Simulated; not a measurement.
**SrSc3Zn: what a guessed cell relaxes into**

Where does this trial cell of SrSc3Zn go when cell and atoms are let free?

Method: DFT PBE, scalar-relativistic, plane waves, PAW.

## Step 1: The starting structure

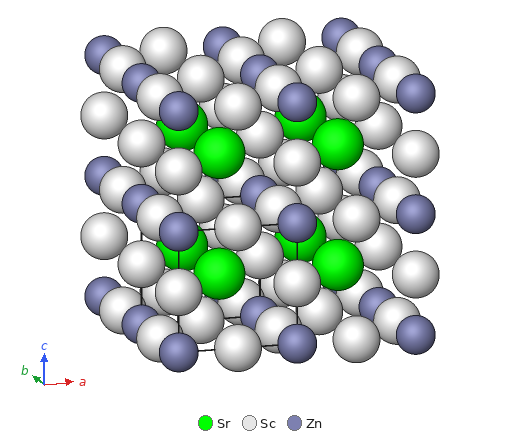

The starting structure, seen slightly off an axis (strontium green, scandium white, zinc blue). 2×2×2 cells are drawn. Atoms on the faces are drawn again on the opposite ones.

As a file:

```
CELL_PARAMETERS angstrom
4.46065 0.00000 0.00000
0.00000 4.46065 0.00000
0.00000 0.00000 4.46065
ATOMIC_POSITIONS crystal
Sr 0.50000 0.50000 0.50000
Sc 0.50000 0.00000 0.00000
Sc 0.00000 0.50000 0.00000
Sc 0.00000 0.00000 0.50000
Zn 0.00000 0.00000 0.00000
```

The cell is invented: species swapped into a database cell of EuNbO3 (Pm-3m, No. 221), with Sr on the Eu sites, Zn on the Nb sites and Sc on the O sites. Its size is a rough estimate.

## Step 2: Probe: one point on a coarse mesh

File input.yaml:

```yaml
crystal:
  lattice:
    - [4.46065089, 0.0, 0.0]
    - [0.0, 4.46065089, 0.0]
    - [0.0, 0.0, 4.46065089]
  atoms:
    - { symbol: Sr, position: [0.5, 0.5, 0.5] }
    - { symbol: Sc, position: [0.5, 0.0, 0.0] }
    - { symbol: Sc, position: [0.0, 0.5, 0.0] }
    - { symbol: Sc, position: [0.0, 0.0, 0.5] }
    - { symbol: Zn, position: [0.0, 0.0, 0.0] }
basis:
  ecutwfc: 420
kpoints:
  mp_grid: { grid: [4, 4, 4] }
hamiltonian:
  xc: pbe
scf:
  occupations: { method: gaussian, width: 0.1 }
  lower_state_search: "off"
output:
  forces: true
  stress: true
  eigenvalues: true
```

Command:

```
> dft run input.yaml --threads 1 --pin off --max-ram 2560MiB --backend cpu --events-out ev --progress --plain --runs-dir out
```

What it wrote, shortened:

```text
[...]
SCF converged after 7 iterations
Free energy (F): -13263.576409 eV
[...]
E sigma→0 (E₀):  -13263.565073 eV
Entropy (-TS):   -0.022673 eV (-4.535 meV/atom)
Fermi energy:    13.672518 eV
[...]
--- Forces (eV/Å), atoms counted from 1 ---
  atom   1  Sr     0.00000000    -0.00000000     0.00000000
  atom   2  Sc     0.00000000    -0.00000000     0.00000000
  atom   3  Sc     0.00000000     0.00000000     0.00000000
  atom   4  Sc     0.00000000    -0.00000000     0.00000000
  atom   5  Zn     0.00000000     0.00000000    -0.00000000
[...]
--- Stress (GPa, compression-positive) ---
       50.044111      -0.000000       0.000000
       -0.000000      50.044111       0.000000
        0.000000       0.000000      50.044111
  P = ⅓ Tr σ = 50.0441 GPa (500.441 kbar)
--- Band table (eV; the first three rows and the last of 10) ---
[...]
```

Wall time 2.6 s (1 thread of Arm Neoverse V1, shared host); peak memory 0.35 GiB.

The probe gives pressure 50.0 GPa, largest force 0.00 eV/Å, gap on this mesh none (metal). A guess like this is first relaxed loosely on the coarse mesh.

## Step 3: Coarse relaxation

input.yaml, as its differences from that of step 2:

```diff
@@ -24 +24,6 @@
   eigenvalues: true
+relax:
+  adjacent_minimum: "off"
+  f_tol: 0.04
+  max_steps: 70
+  cell: { stress_tol: 0.4 }
```

Command:

```
> dft run input.yaml --threads 1 --pin off --max-ram 2560MiB --backend cpu --events-out ev --progress --plain --runs-dir out
```

What it wrote:

```text
Warning: RAYON_NUM_THREADS=1 ignored (pool sized by the plan → 1); use --threads N
Engine: dft, aarch64-unknown-linux-gnu
Pseudopotentials: kind: paw
Pseudopotential: Sr, paw, valence charge 10, recommended cutoff 420 eV (normal), Sr.paw
Pseudopotential: Sc, paw, valence charge 11, recommended cutoff 420 eV (normal), Sc.paw
Pseudopotential: Zn, paw, valence charge 12, recommended cutoff 420 eV (normal), Zn.paw
Functional definition: PBE
  parameter kappa = 0.804
  parameter beta = 0.06672455060314922
  exchange = pbe_x(kappa = kappa, mu = beta*pi^2/3)
  correlation = pbe_c(beta = beta)
Crystal: 5 atoms, lattice volume = 88.755 Å³
Basis set: ecut = 420 eV, 1743 PW (Γ), exchange–correlation on 60×60×60 points (8 copies of the dense FFT grid, shifted against one another)
Bands: 33, of which v1, the nominal top of the filled ones, is band 28 counted from 1 (27 counted from 0)
Symmetry: 48 space group operations
Space group: Pm-3m (ITA 221), of the structure as read, at distance tolerance 4.5e-5 Å
k-points: 10 of 64
Non-local potential: Sr, projectors of the file, l = 0: 3, l = 1: 2, l = 2: 2
Non-local potential: Sc, projectors of the file, l = 0: 3, l = 1: 2, l = 2: 3, l = 3: 1
Non-local potential: Zn, projectors of the file, l = 0: 2, l = 1: 2, l = 2: 3, l = 3: 1
PAW form: soft (Blöchl's): semilocal exchange-correlation on the pseudo side does not see the compensation charge
PAW one-centre angular grid: Sr, 110 points (default); XC on 64 Gauss nodes
PAW one-centre angular grid: Sc, 590 points (default); XC on 64 Gauss nodes
PAW one-centre angular grid: Zn, 590 points (default); XC on 64 Gauss nodes
Initial density: superposition of atomic densities (neutral atoms: chi_scale 0, normalization atom), corrected by the library's trained network
Initial wavefunctions: pseudopotential atomic-orbital guess
Functional: x = pbe(κ = 0.804, μ = 0.2195149727645171), c = pbe(β = 0.06672455060314922)
SCF iter   1: F=—  HF=-13263.581832 eV  |F-HF|=—  |Δ(HF+E_count)|=         —  Δρ=5.49e-3  dr2=2.38e-2  ethr=1.77e-3  ⟨swp⟩=6.0  Hψ=1524  notcnv=0
preconditioner: auto → Resta (q_TF=auto, 2.519 Å⁻¹)  ε∞=7.2  [insulator: Δε(μ)=0.127 eV  Ē_g=8.506 eV  σ=0.100 eV  W_gap=0.61  n_scr=26 (ndim 8)  ℏωp=21.2 eV  f_vac=0.000  D(μ)=4.28/eV (n_scr^D=32)  ε∞_Penn≈7.2]
SCF iter   2: F=—  HF=-13263.577320 eV  |F-HF|=—  |Δ(HF+E_count)|=   4.51e-3  Δρ=2.55e-3  dr2=4.76e-3  ethr=4.33e-5  ⟨swp⟩=2.2  Hψ=506  notcnv=0
SCF iter   3: F=—  HF=-13263.576755 eV  |F-HF|=—  |Δ(HF+E_count)|=   5.65e-4  Δρ=1.39e-3  dr2=1.08e-3  ethr=8.66e-6  ⟨swp⟩=2.0  Hψ=496  notcnv=0
SCF iter   4: F=—  HF=-13263.576393 eV  |F-HF|=—  |Δ(HF+E_count)|=   3.61e-4  Δρ=4.77e-4  dr2=1.40e-4  ethr=1.96e-6  ⟨swp⟩=2.0  Hψ=424  notcnv=0
SCF iter   5: F=—  HF=-13263.576390 eV  |F-HF|=—  |Δ(HF+E_count)|=   3.54e-6  Δρ=1.71e-4  dr2=1.62e-5  ethr=2.55e-7  ⟨swp⟩=2.0  Hψ=433  notcnv=0
SCF iter   6: F=—  HF=-13263.576409 eV  |F-HF|=—  |Δ(HF+E_count)|=   1.94e-5  Δρ=3.05e-5  dr2=5.32e-7  ethr=2.95e-8  ⟨swp⟩=2.0  Hψ=559  notcnv=0
SCF iter   7: F=-13263.576409 eV  HF=-13263.576409 eV  |F-HF|=2.11e-8  |Δ(HF+E_count)|=   3.48e-8  Δρ=9.38e-6  dr2=5.47e-8  ethr=1.82e-10  ⟨swp⟩=9.1  Hψ=1530  notcnv=0
SCF 1 converged in 7 iterations: F = -13263.576409 eV  dr2 = 5.47e-8
relax step   1: F+E_penalty+E_count = -13263.57640924 eV  Δ(F+E_penalty+E_count) = +0.000e0 eV  max|allowed force component| = 1.659e-29 eV/Å  Δτ_max = 0.0000 Å  P = +50.044 GPa  Ω = 88.755 Å³  (7 SCF iters, dr2 threshold 1.00e-7 eV, accepted)
Crystal: 5 atoms, lattice volume = 102.379 Å³
Basis set: ecut = 420 eV, 2007 PW (Γ), exchange–correlation on 60×60×60 points (8 copies of the dense FFT grid, shifted against one another)
Initial density: handed on by an earlier stage of this run
Initial wavefunctions: those handed on with the density
iter 1 solved again at ethr=4.09e-4 eV; its pass at ethr=3.10e-3 eV (dr2=2.25e-1 eV) is discarded
SCF iter   1: F=—  HF=-13266.853751 eV  |F-HF|=—  |Δ(HF+E_count)|=         —  Δρ=1.54e-2  dr2=2.25e-1  ethr=4.09e-4  ⟨swp⟩=1.0  Hψ=1889  notcnv=0
preconditioner: auto → Kerker (q_TF=auto, 2.460 Å⁻¹)  [metal: Δε(μ)=0.007 eV  Ē_g=8.531 eV  σ=0.100 eV  W_gap=0.04  n_scr=26 (ndim 8)  ℏωp=19.8 eV  f_vac=0.000  D(μ)=7.28/eV (n_scr^D=80)]
SCF iter   2: F=—  HF=-13266.804211 eV  |F-HF|=—  |Δ(HF+E_count)|=   4.95e-2  Δρ=4.77e-3  dr2=2.14e-2  ethr=4.09e-4  ⟨swp⟩=2.6  Hψ=513  notcnv=0
SCF iter   3: F=—  HF=-13266.791580 eV  |F-HF|=—  |Δ(HF+E_count)|=   1.26e-2  Δρ=3.67e-3  dr2=1.65e-2  ethr=3.88e-5  ⟨swp⟩=2.2  Hψ=499  notcnv=0
SCF iter   4: F=—  HF=-13266.786950 eV  |F-HF|=—  |Δ(HF+E_count)|=   4.63e-3  Δρ=1.53e-3  dr2=1.27e-3  ethr=3.00e-5  ⟨swp⟩=2.0  Hψ=456  notcnv=0
SCF iter   5: F=—  HF=-13266.787394 eV  |F-HF|=—  |Δ(HF+E_count)|=   4.44e-4  Δρ=4.46e-4  dr2=1.45e-4  ethr=2.31e-6  ⟨swp⟩=2.1  Hψ=462  notcnv=0
SCF iter   6: F=—  HF=-13266.788122 eV  |F-HF|=—  |Δ(HF+E_count)|=   7.28e-4  Δρ=8.72e-5  dr2=8.69e-6  ethr=2.64e-7  ⟨swp⟩=2.0  Hψ=489  notcnv=0
SCF iter   7: F=-13266.788123 eV  HF=-13266.788123 eV  |F-HF|=2.10e-7  |Δ(HF+E_count)|=   1.14e-6  Δρ=2.12e-5  dr2=4.61e-7  ethr=9.09e-10  ⟨swp⟩=7.3  Hψ=2026  notcnv=0
SCF 2 converged in 7 iterations: F = -13266.788123 eV  dr2 = 4.61e-7
relax step   2: F+E_penalty+E_count = -13266.78812308 eV  Δ(F+E_penalty+E_count) = -3.212e0 eV  max|allowed force component| = 6.482e-30 eV/Å  Δτ_max = 0.0000 Å  P = +27.632 GPa  Ω = 102.379 Å³  energy of the carried Pulay correction = -4.487e-3 eV  (7 SCF iters, dr2 threshold 5.00e-7 eV, accepted)
Crystal: 5 atoms, lattice volume = 117.330 Å³
Basis set: ecut = 420 eV, 2301 PW (Γ), exchange–correlation on 60×60×60 points (8 copies of the dense FFT grid, shifted against one another)
iter 1 solved again at ethr=3.50e-4 eV; its pass at ethr=3.10e-3 eV (dr2=1.93e-1 eV) is discarded
SCF iter   1: F=—  HF=-13268.685467 eV  |F-HF|=—  |Δ(HF+E_count)|=         —  Δρ=1.38e-2  dr2=1.89e-1  ethr=3.50e-4  ⟨swp⟩=1.1  Hψ=1889  notcnv=0
preconditioner: auto → Kerker (q_TF=auto, 2.405 Å⁻¹)  [metal: Δε(μ)=0.072 eV  Ē_g=8.165 eV  σ=0.100 eV  W_gap=0.38  n_scr=26 (ndim 8)  ℏωp=18.5 eV  f_vac=0.000  D(μ)=8.25/eV (n_scr^D=80)]
SCF iter   2: F=—  HF=-13268.643309 eV  |F-HF|=—  |Δ(HF+E_count)|=   4.22e-2  Δρ=3.55e-3  dr2=1.10e-2  ethr=3.44e-4  ⟨swp⟩=2.0  Hψ=500  notcnv=0
SCF iter   3: F=—  HF=-13268.633098 eV  |F-HF|=—  |Δ(HF+E_count)|=   1.02e-2  Δρ=3.09e-3  dr2=1.22e-2  ethr=2.00e-5  ⟨swp⟩=3.1  Hψ=525  notcnv=0
SCF iter   4: F=—  HF=-13268.629415 eV  |F-HF|=—  |Δ(HF+E_count)|=   3.68e-3  Δρ=1.02e-3  dr2=7.13e-4  ethr=2.00e-5  ⟨swp⟩=2.0  Hψ=458  notcnv=0
SCF iter   5: F=—  HF=-13268.629728 eV  |F-HF|=—  |Δ(HF+E_count)|=   3.14e-4  Δρ=3.84e-4  dr2=1.21e-4  ethr=1.30e-6  ⟨swp⟩=2.0  Hψ=515  notcnv=0
SCF iter   6: F=—  HF=-13268.630716 eV  |F-HF|=—  |Δ(HF+E_count)|=   9.88e-4  Δρ=6.81e-5  dr2=7.70e-6  ethr=2.19e-7  ⟨swp⟩=2.0  Hψ=536  notcnv=0
SCF iter   7: F=-13268.630716 eV  HF=-13268.630716 eV  |F-HF|=2.50e-7  |Δ(HF+E_count)|=   1.40e-7  Δρ=1.81e-5  dr2=4.11e-7  ethr=9.09e-10  ⟨swp⟩=7.5  Hψ=1867  notcnv=0
SCF 3 converged in 7 iterations: F = -13268.630716 eV  dr2 = 4.11e-7
relax step   3: F+E_penalty+E_count = -13268.63071559 eV  Δ(F+E_penalty+E_count) = -1.843e0 eV  max|allowed force component| = 4.418e-30 eV/Å  Δτ_max = 0.0000 Å  P = +13.183 GPa  Ω = 117.330 Å³  energy of the carried Pulay correction = -8.735e-3 eV  (7 SCF iters, dr2 threshold 5.00e-7 eV, accepted)
[... 13 lines left out ...]
relax step   4: F+E_penalty+E_count = -13269.43470283 eV  Δ(F+E_penalty+E_count) = -8.040e-1 eV  max|allowed force component| = 6.252e-30 eV/Å  Δτ_max = 0.0000 Å  P = +3.349 GPa  Ω = 133.670 Å³  energy of the carried Pulay correction = -1.274e-2 eV  (8 SCF iters, dr2 threshold 5.00e-7 eV, accepted)
[... 11 lines left out ...]
relax step   5: F+E_penalty+E_count = -13269.50730504 eV  Δ(F+E_penalty+E_count) = -7.260e-2 eV  max|allowed force component| = 4.573e-29 eV/Å  Δτ_max = 0.0000 Å  P = +0.288 GPa  Ω = 140.313 Å³  energy of the carried Pulay correction = -1.421e-2 eV  (6 SCF iters, dr2 threshold 5.00e-7 eV, accepted)
[... 12 lines left out ...]
relax step   6: F+E_penalty+E_count = -13269.63222005 eV  Δ(F+E_penalty+E_count) = -1.249e-1 eV  max|allowed force component| = 4.633e-29 eV/Å  Δτ_max = 0.0000 Å  P = +1.833 GPa  Ω = 140.313 Å³  stress off target by 1.83e0 GPa  SCF on the basis re-selected at this cell (its energy is not comparable with the rows above)  (7 SCF iters)
[... 12 lines left out ...]
relax step   7: F+E_penalty+E_count = -13269.66225893 eV  Δ(F+E_penalty+E_count) = -3.004e-2 eV  max|allowed force component| = 1.250e-29 eV/Å  Δτ_max = 0.0000 Å  P = +0.521 GPa  Ω = 144.543 Å³  energy of the carried Pulay correction = -6.126e-4 eV  (6 SCF iters, dr2 threshold 5.00e-7 eV, accepted)
[... 12 lines left out ...]
relax step   8: F+E_penalty+E_count = -13269.66497615 eV  Δ(F+E_penalty+E_count) = -2.717e-3 eV  max|allowed force component| = 5.496e-30 eV/Å  Δτ_max = 0.0000 Å  P = +0.030 GPa  Ω = 146.293 Å³  energy of the carried Pulay correction = -8.809e-4 eV  (6 SCF iters, dr2 threshold 5.00e-7 eV, accepted)
iter 1 solved again at ethr=4.47e-7 eV; its pass at ethr=3.10e-3 eV (dr2=2.46e-4 eV) is discarded
SCF iter   1: F=—  HF=-13269.665461 eV  |F-HF|=—  |Δ(HF+E_count)|=         —  Δρ=2.23e-4  dr2=1.99e-6  ethr=4.47e-7  ⟨swp⟩=3.8  Hψ=2331  notcnv=0
preconditioner: auto → Kerker (q_TF=auto, 2.318 Å⁻¹)  [metal: Δε(μ)=0.086 eV  Ē_g=4.751 eV  σ=0.100 eV  W_gap=0.39  n_scr=26 (ndim 8)  ℏωp=14.7 eV  f_vac=0.000  D(μ)=9.01/eV (n_scr^D=80)]
SCF iter   2: F=—  HF=-13269.665651 eV  |F-HF|=—  |Δ(HF+E_count)|=   1.89e-4  Δρ=1.15e-4  dr2=8.91e-7  ethr=3.62e-9  ⟨swp⟩=2.1  Hψ=561  notcnv=0
SCF iter   3: F=—  HF=-13269.665757 eV  |F-HF|=—  |Δ(HF+E_count)|=   1.07e-4  Δρ=2.12e-5  dr2=9.06e-8  ethr=1.62e-9  ⟨swp⟩=2.0  Hψ=418  notcnv=0
SCF iter   4: F=—  HF=-13269.665760 eV  |F-HF|=—  |Δ(HF+E_count)|=   2.75e-6  Δρ=2.00e-6  dr2=4.87e-9  ethr=1.65e-10  ⟨swp⟩=2.0  Hψ=425  notcnv=0
iter 5 did not close the SCF: its close was put off for the readings that it lacked (scf_convergence_deferred on its scf_iter line)
SCF iter   5: F=-13269.665760 eV  HF=-13269.665760 eV  |F-HF|=1.49e-9  |Δ(HF+E_count)|=   4.10e-9  Δρ=1.15e-6  dr2=8.66e-10  ethr=8.86e-12  ⟨swp⟩=2.0  Hψ=454  notcnv=0
SCF iter   6: F=-13269.665760 eV  HF=-13269.665760 eV  |F-HF|=1.87e-10  |Δ(HF+E_count)|=   1.58e-9  Δρ=3.63e-7  dr2=1.18e-10  ethr=1.57e-12  ⟨swp⟩=2.4  Hψ=1091  notcnv=0
SCF 9 converged in 6 iterations: F = -13269.665760 eV  dr2 = 1.18e-10
relax step   9: F+E_penalty+E_count = -13269.66576004 eV  Δ(F+E_penalty+E_count) = -7.839e-4 eV  max|allowed force component| = 8.684e-30 eV/Å  Δτ_max = 0.0000 Å  P = +0.027 GPa  Ω = 146.293 Å³  stress off target by 2.69e-2 GPa  SCF on the basis re-selected at this cell (its energy is not comparable with the rows above)  (6 SCF iters)
basis re-selected at this cell: Δ(F+E_penalty+E_count) = -7.839e-4 eV, ΔP = -0.004 GPa vs the last step (what re-selecting the basis moved, of the pressure what is left beyond the Pulay correction that the steps carried, after the strain that the cell walked since its last selection, with what the two solves' SCF thresholds leave and, on support functions, any second-order correction that the steps lacked; it is no measure of the basis error at this ecutwfc). This SCF's stress stands 2.69e-2 GPa from its target on what of the cell is left free (relax.cell.stress_tol is 4.00e-1 GPa) and its largest allowed force component is 8.68e-30 eV/Å (relax.f_tol is 4.00e-2 eV/Å): within both
SCF converged after 6 iterations
Free energy (F): -13269.665760 eV
Harris-Foulkes:  -13269.665760 eV  (|F-HF|=1.87e-10)
Internal energy: -13269.620712 eV  (E = F + TS)
E sigma→0 (E₀):  -13269.643236 eV
Entropy (-TS):   -0.045048 eV (-9.010 meV/atom)
Fermi energy:    7.584854 eV
--- Per-component energies (eV) ---
  E_band       = -674.011446
  E_kinetic    = 1152.470941
  E_local      = -5792.898738  (includes V_loc(G=0)·N_el)
  E_nonlocal   = 1055.872171
  E_hartree    = 2139.309532
  E_xc         = -621.968815
  E_vxc        = -599.154810  (∫ρ·V_xc dr)
  E_paw        = -7379.119015  (= ΣΔE_a)
  E_vpaw       = -768.920035  (= ΣTr[D̂ρ^β])
  E_aug_tail   = -0.000319  (compensation charges beyond the density's cutoff)
  E_ewald      = -3823.286469
  E_smearing   = -0.045048  (= −TS)
  E_closure    = 0.000000  (closes the sum)
  Σ components = -13269.665760   (vs F -13269.665760, Δ=0.00e0)
--- Forces (eV/Å), atoms counted from 1 ---
  atom   1  Sr    -0.00000000     0.00000000     0.00000000
  atom   2  Sc    -0.00000000    -0.00000000     0.00000000
  atom   3  Sc     0.00000000    -0.00000000     0.00000000
  atom   4  Sc    -0.00000000    -0.00000000    -0.00000000
  atom   5  Zn     0.00000000     0.00000000    -0.00000000
  max |Σ_I F_I| component: 9.17e-30 eV/Å
--- Stress (GPa, compression-positive) ---
        0.026885       0.000000       0.000000
        0.000000       0.026885      -0.000000
        0.000000      -0.000000       0.026885
  P = ⅓ Tr σ = 0.0269 GPa (0.269 kbar)
--- Band table (eV; the first three rows and the last of 10) ---
  k-point 0: bands = ["-42.5331", "-42.5225", "-42.5225", "-27.9817", "-21.1912", "-21.1912", "-21.1912", "-21.1708", "-21.1708", "-21.1708", "-21.0540", "-21.0540", "-21.0540", "-10.0125", "-10.0125", "-10.0125", "0.0849", "0.0849", "0.2130", "0.2130", "0.2130", "1.5148", "5.2246", "6.5590", "6.5590", "7.4157", "7.4157", "7.4157", "7.7027", "7.7027", "7.7027", "8.9185", "8.9185"]
  k-point 1: bands = ["-42.5317", "-42.5238", "-42.5225", "-27.9817", "-21.1873", "-21.1873", "-21.1866", "-21.1725", "-21.1725", "-21.1712", "-21.0615", "-21.0563", "-21.0563", "-10.0210", "-10.0128", "-10.0128", "0.0858", "0.1257", "0.2139", "0.2242", "0.2242", "1.8222", "5.0801", "6.3101", "6.8500", "7.1533", "7.1533", "7.5848", "7.6761", "7.8301", "7.8301", "8.6727", "9.0580"]
  k-point 2: bands = ["-42.5296", "-42.5259", "-42.5225", "-27.9816", "-21.1815", "-21.1813", "-21.1813", "-21.1762", "-21.1762", "-21.1715", "-21.0695", "-21.0586", "-21.0586", "-10.0294", "-10.0132", "-10.0132", "0.0866", "0.1625", "0.2149", "0.2355", "0.2355", "2.2789", "4.4574", "6.5778", "6.9786", "6.9786", "7.2784", "7.6950", "7.8843", "7.8843", "7.9060", "8.2757", "8.6602"]
  k-point 9: bands = ["-42.5259", "-42.5259", "-42.5259", "-27.9811", "-21.2057", "-21.2057", "-21.2057", "-21.1479", "-21.1479", "-21.1479", "-21.1356", "-21.0360", "-21.0360", "-10.0228", "-10.0228", "-10.0228", "0.2270", "0.2270", "0.2570", "0.2570", "0.2570", "3.6714", "5.1794", "5.1794", "5.1794", "6.6694", "7.7780", "7.7780", "7.7780", "8.2683", "8.2683", "8.2683", "8.5365"]
--- Relaxed structure (7 steps of the walk, 7 accepted, 2 SCFs on fresh bases) ---
  F+E_penalty+E_count = -13269.66576004 eV   max|allowed force component| = 8.684e-30 eV/Å   (the final SCF, on the basis selected at the relaxed cell)
  cell:  # Å, volume = 146.2934 Å³
    - [5.269162455765104, 4.751630284667883e-33, 2.5037089277034066e-33]
    - [4.02940655552267e-33, 5.269162455765104, 2.246918268451775e-34]
    - [2.4395112628904986e-33, 2.8888949165808534e-34, 5.269162455765104]
  atoms:
    - { symbol: Sr, position: [0.5, 0.5, 0.5] }
    - { symbol: Sc, position: [0.5, 8.432809504635922e-38, -2.4174053917498783e-37] }
    - { symbol: Sc, position: [-1.8720837102829205e-36, 0.5, -2.417405391839897e-37] }
    - { symbol: Sc, position: [-7.308434906370972e-38, 3.092030152078159e-37, 0.5] }
    - { symbol: Zn, position: [6.746247616297954e-38, -1.1243746006507203e-37, 6.746247604963341e-38] }
```

Run time: 31 s. Hardware: 1 thread of Arm Neoverse V1, shared host; peak memory 0.41 GiB.

The steps of the relaxation:

| step | E - E(step 1) (eV/cell) | largest force component (eV/Å) | pressure (GPa) | volume (Å³) |
| --- | --- | --- | --- | --- |
| 1 | 0.0000 | 0.0000 | 50.04 | 88.76 |
| 2 | -3.2117 | 0.0000 | 27.63 | 102.38 |
| 3 | -5.0543 | 0.0000 | 13.18 | 117.33 |
| 4 | -5.8583 | 0.0000 | 3.35 | 133.67 |
| 5 | -5.9309 | 0.0000 | 0.29 | 140.31 |
| 6 | -6.0558 | 0.0000 | 1.83 | 140.31 |
| 7 | -6.0859 | 0.0000 | 0.52 | 144.54 |
| 8 | -6.0886 | 0.0000 | 0.03 | 146.29 |
| 9 | -6.0894 | 0.0000 | 0.03 | 146.29 |

Step 1 is the start. Steps 6, 9 each repeat the geometry before them on a plane-wave basis chosen anew, so the energy can jump there without any move.

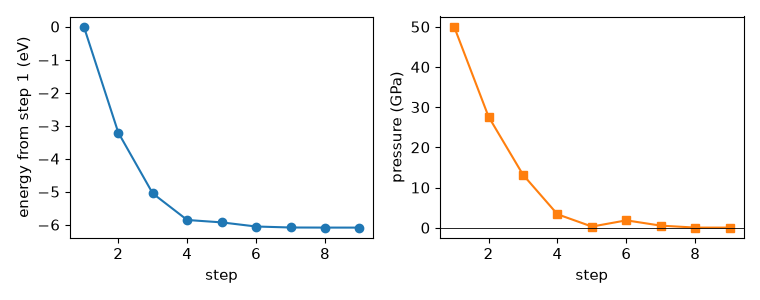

Energy and pressure along the relaxation.

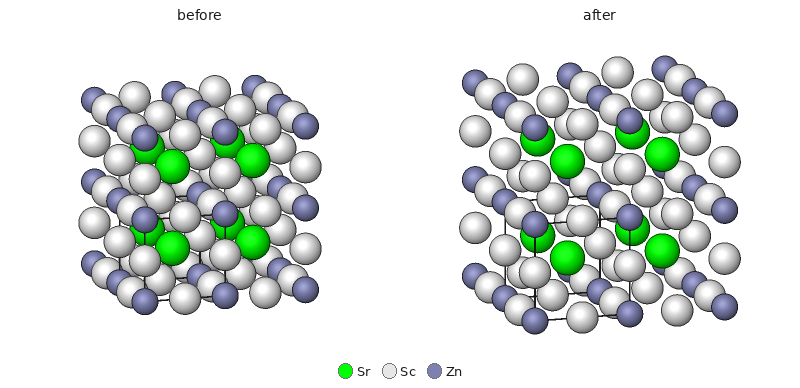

Before and after, at one scale.

|  | before | after | change |
| --- | --- | --- | --- |
| a (Å) | 4.461 | 5.269 | +18.1 % |
| b (Å) | 4.461 | 5.269 | +18.1 % |
| c (Å) | 4.461 | 5.269 | +18.1 % |
| volume (Å³/atom) | 17.75 | 29.26 | +64.8 % |
| shortest distance (Å) | 2.230 | 2.635 | +18.1 % |
| space group (0.01 Å) | Pm-3m | Pm-3m | same |

Forces and stress were held to the start's 48 operations: a distortion of lower symmetry was not tested.

[end of part 1 of 2]
